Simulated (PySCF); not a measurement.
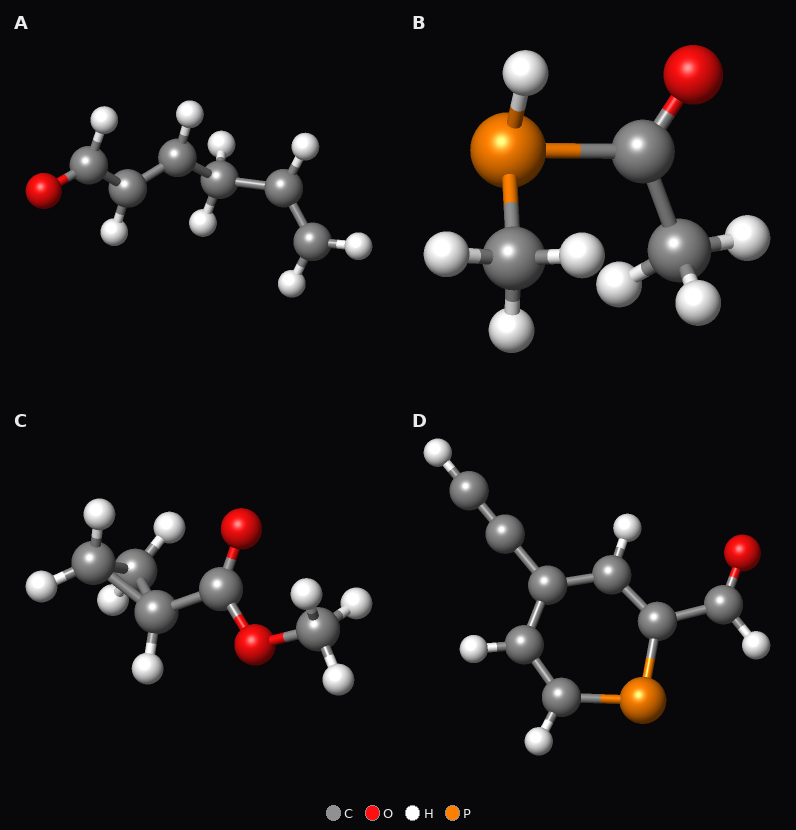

Simulated data, not a measurement (program: PySCF).

```xyz
15
charge 0, multiplicity 1
C    -2.5928    2.2176   -0.5223
C    -1.8023    1.3372   -0.3183
C    -0.8679    0.3010   -0.0799
C    -1.3373   -0.9923    0.1850
C    -0.5149   -2.0665    0.4273
P     1.2227   -2.0374    0.4525
C     1.4917   -0.3422    0.1000
C     2.8911    0.0896    0.0335
O     3.2699    1.2102   -0.1940
C     0.4903    0.5949   -0.1158
H    -3.2806    2.9894   -0.7012
H    -2.4099   -1.1417    0.1968
H    -0.9764   -3.0275    0.6216
H     3.6109   -0.7354    0.2176
H     0.8012    1.6111   -0.3245
```

Question: Which panel shows the molecule in this file?

Answer: D. The file holds C8H5OP, `C#Cc1ccpc(C=O)c1`.

Timing: 4 timed runs behind this (inputs of 12 to 15 atoms) took 21 to 47 s of wall time each, on one thread of Arm Neoverse V1 or Arm Neoverse V2. The hosts were shared with other jobs, which can slow a run.
